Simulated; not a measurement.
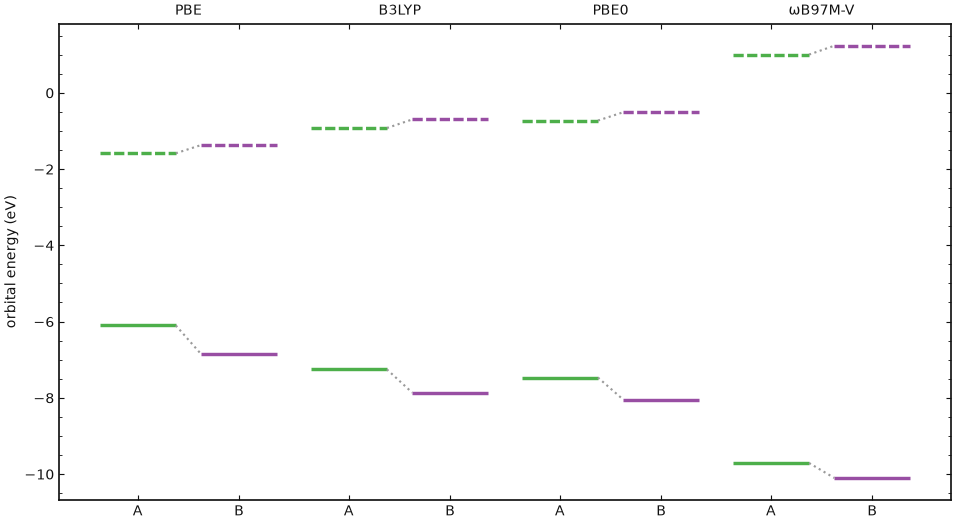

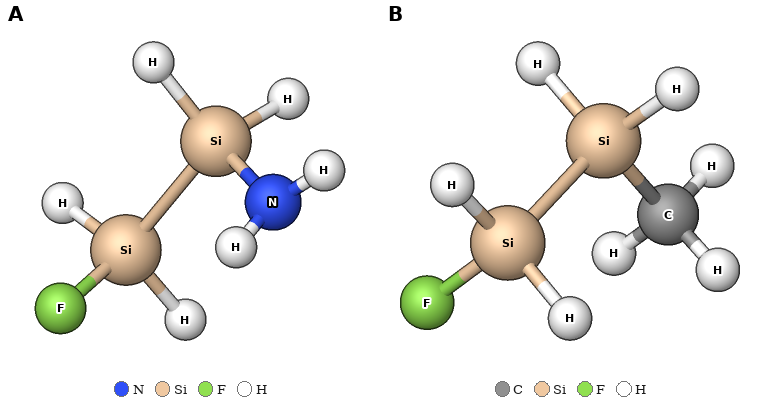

One change: A, Si₂NH₆F (SMILES N[SiH2][SiH2]F), becomes B, CH₇FSi₂ (SMILES C[SiH2][SiH2]F). NH₂ on Si is replaced by CH₃. HOMO (solid) and LUMO (dashed) computed in def2-TZVPP at PBE0-D4/def2-TZVP geometries, both minima by their frequencies, gas phase. Empty levels above zero depend strongly on the basis.

> What does the change do to HOMO and LUMO?

PBE: the HOMO falls by 0.75 eV, the LUMO rises by 0.22 eV, and the separation goes from 4.52 to 5.49 eV. B3LYP: the HOMO falls by 0.61 eV, the LUMO rises by 0.23 eV, and the separation goes from 6.33 to 7.16 eV. PBE0: the HOMO falls by 0.58 eV, the LUMO rises by 0.22 eV, and the separation goes from 6.74 to 7.54 eV. ωB97M-V: the HOMO falls by 0.39 eV, the LUMO rises by 0.23 eV, and the separation goes from 10.71 to 11.34 eV.

> Do the functionals agree on the effect?

They agree on the direction for both levels; the HOMO shift lies between −0.75 and −0.39 eV and the LUMO shift between 0.22 and 0.23 eV, while the separations themselves differ by up to 6.2 eV between functionals.

Known limits of this run: one conformer of each flexible molecule.
